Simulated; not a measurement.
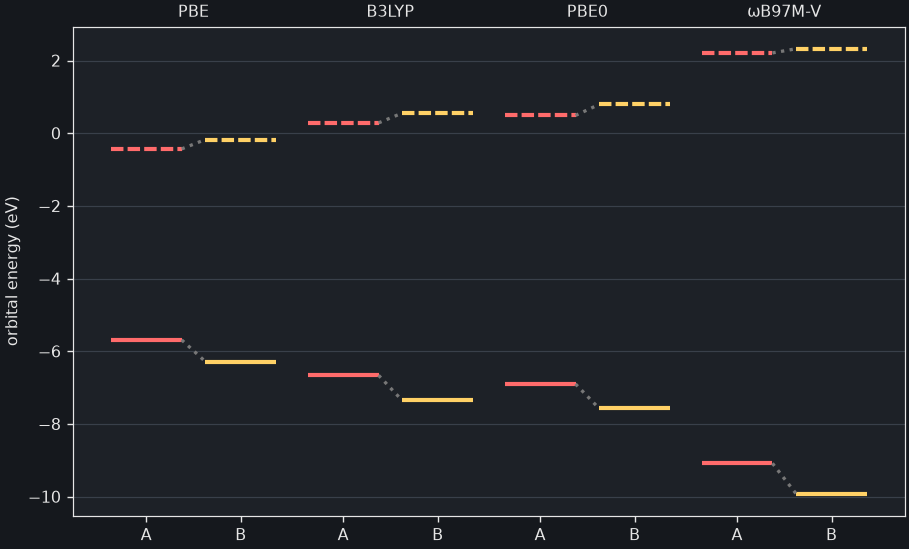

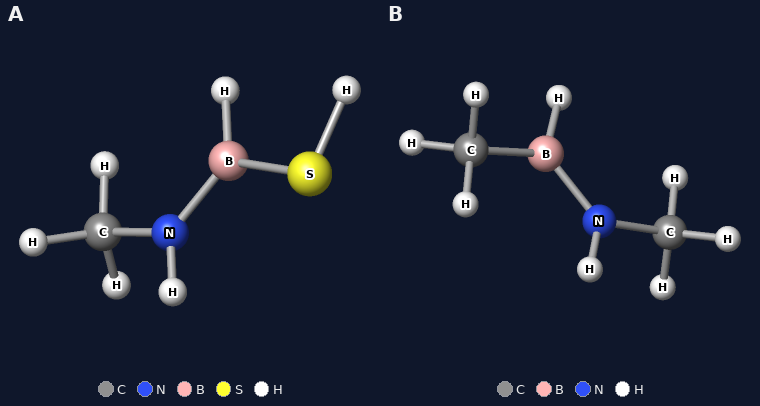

One change: A, CH₆BNS (SMILES CNBS), becomes B, C₂H₈BN (SMILES CBNC). SH on B is replaced by CH₃. HOMO (solid) and LUMO (dashed) computed in def2-TZVPP at PBE0-D4/def2-TZVP geometries, both minima by their frequencies, gas phase. Empty levels above zero depend strongly on the basis.

What does the change do to HOMO and LUMO?

Answer. PBE: the HOMO falls by 0.59 eV, the LUMO rises by 0.26 eV, and the separation goes from 5.25 to 6.11 eV. B3LYP: the HOMO falls by 0.69 eV, the LUMO rises by 0.27 eV, and the separation goes from 6.94 to 7.91 eV. PBE0: the HOMO falls by 0.67 eV, the LUMO rises by 0.30 eV, and the separation goes from 7.39 to 8.37 eV. ωB97M-V: the HOMO falls by 0.84 eV, the LUMO rises by 0.11 eV, and the separation goes from 11.29 to 12.24 eV.

Do the functionals agree on the effect?

Answer. They agree on the direction for both levels; the HOMO shift lies between −0.84 and −0.59 eV and the LUMO shift between 0.11 and 0.30 eV, while the separations themselves differ by up to 6.1 eV between functionals.

Note: one conformer of each flexible molecule.
